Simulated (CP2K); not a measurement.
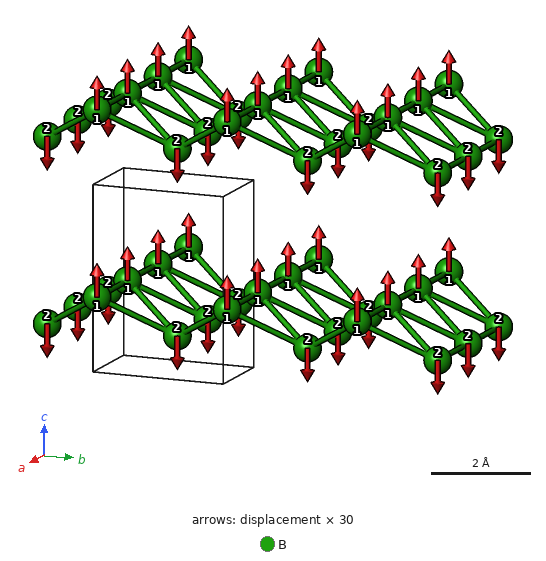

A relaxation of solid B (a generated structure, set up in Pmmn). The starting structure is drawn; red arrows show the displacements (the part carried along by the change of the cell is left out), 30 times their true length.

Style: ball-and-stick. Shown: the cell of the calculation, repeated 3 × 3 × 2 with one cell outlined, slightly off an axis.

The run lets cell and atoms move.

All numbers below come from Kohn-Sham DFT of a periodic cell, PBEsol, GTH-PBE with UZH-DZVP basis (CP2K).

Input
```
&GLOBAL
  PROJECT b_vcrelax
  RUN_TYPE CELL_OPT
  PRINT_LEVEL LOW
&END GLOBAL
&FORCE_EVAL
  METHOD QS
  STRESS_TENSOR ANALYTICAL
  &DFT
    BASIS_SET_FILE_NAME BASIS_MOLOPT_UZH
    POTENTIAL_FILE_NAME POTENTIAL_UZH
    &MGRID
      CUTOFF 450
      REL_CUTOFF 60
      NGRIDS 5
    &END MGRID
    &QS
      METHOD GPW
      EPS_DEFAULT 1.0E-10
      EXTRAPOLATION USE_PREV_P
    &END QS
    &KPOINTS
      SCHEME MONKHORST-PACK 12 7 5
      GAMMA_CENTERED T
    &END KPOINTS
    &SCF
      SCF_GUESS ATOMIC
      EPS_SCF 1.0E-6
      MAX_SCF 100
      ADDED_MOS 10
      CHOLESKY OFF
      EPS_EIGVAL 1.0E-7
      &DIAGONALIZATION ON
        ALGORITHM STANDARD
      &END DIAGONALIZATION
      &MIXING ON
        METHOD BROYDEN_MIXING
        ALPHA 0.4
        BETA 1.5
        NBUFFER 8
      &END MIXING
      &SMEAR ON
        METHOD FERMI_DIRAC
        ELECTRONIC_TEMPERATURE [K] 580.226
      &END SMEAR
    &END SCF
    &XC
      &XC_FUNCTIONAL
        &GGA_X_PBE_SOL
        &END GGA_X_PBE_SOL
        &GGA_C_PBE_SOL
        &END GGA_C_PBE_SOL
      &END XC_FUNCTIONAL
    &END XC
    &PRINT
      &KPOINTS ON
      &END KPOINTS
      &MULLIKEN ON
        &EACH
          CELL_OPT 0
        &END EACH
        ADD_LAST NUMERIC
      &END MULLIKEN
      &MO ON
        ENERGIES T
        OCCUPATION_NUMBERS T
        &EACH
          QS_SCF 0
          CELL_OPT 0
        &END EACH
        ADD_LAST NUMERIC
      &END MO
    &END PRINT
  &END DFT
  &SUBSYS
    &CELL
      ABC 1.6245600000 2.8661500000 3.9144000000
      ALPHA_BETA_GAMMA 90.0000000000 90.0000000000 90.0000000000
      PERIODIC XYZ
    &END CELL
    &COORD
      SCALED
      B   0.0000000000 0.5000000000 0.6092600000
      B   0.5000000000 0.0000000000 0.3907400000
    &END COORD
    &KIND B
      BASIS_SET DZVP-MOLOPT-PBE-GTH-q3
      POTENTIAL GTH-PBE-q3
    &END KIND
    &PRINT
      &ATOMIC_COORDINATES ON
      &END ATOMIC_COORDINATES
      &CELL ON
      &END CELL
    &END PRINT
  &END SUBSYS
  &PRINT
    &FORCES ON
    &END FORCES
    &STRESS_TENSOR ON
    &END STRESS_TENSOR
  &END PRINT
&END FORCE_EVAL
&MOTION
  &CELL_OPT
    OPTIMIZER BFGS
    MAX_ITER 40
    MAX_FORCE [eV*angstrom^-1] 0.03
    RMS_FORCE [eV*angstrom^-1] 0.03
    MAX_DR 1.0E-2
    RMS_DR 1.0E-2
    EXTERNAL_PRESSURE [bar] 0.0
    PRESSURE_TOLERANCE [bar] 200
    KEEP_SPACE_GROUP T
  &END CELL_OPT
  &PRINT
    &TRAJECTORY ON
    &END TRAJECTORY
    &CELL ON
    &END CELL
    &FORCES ON
    &END FORCES
    &STRESS ON
    &END STRESS
    &RESTART OFF
    &END RESTART
    &RESTART_HISTORY OFF
    &END RESTART_HISTORY
  &END PRINT
&END MOTION
```

Command:
```bash
OMP_NUM_THREADS=1 cp2k.psmp -i b_vcrelax.inp -o b_vcrelax.out
```

Question: What happened in the run?

Answer: The largest moves relative to the cell, 0.024 Å, are those of B1 and B2. B1 goes along +c. The drawn cell changes as follows: a 1.625 → 1.629 Å (+0.3 %), b 2.866 → 2.830 Å (−1.3 %), c 3.914 → 3.697 Å (−5.6 %); the volume changes by −6.5 %. Some distances before and after: B1–B2 1.856 → 1.844 Å, B1–B1 1.625 → 1.629 Å. The space group stays Pmmn (No. 59). After 18 geometry steps the energy has fallen by 7.7 meV per atom. The largest force component goes from 0.024 to 0.0016 eV/Å.

Cost: the PBEsol cell relaxation behind this (2 atoms in its input) needed 8 min (wall time) on one thread of Intel Xeon 6975P-C (Granite Rapids). The host was shared, so the time is rough.
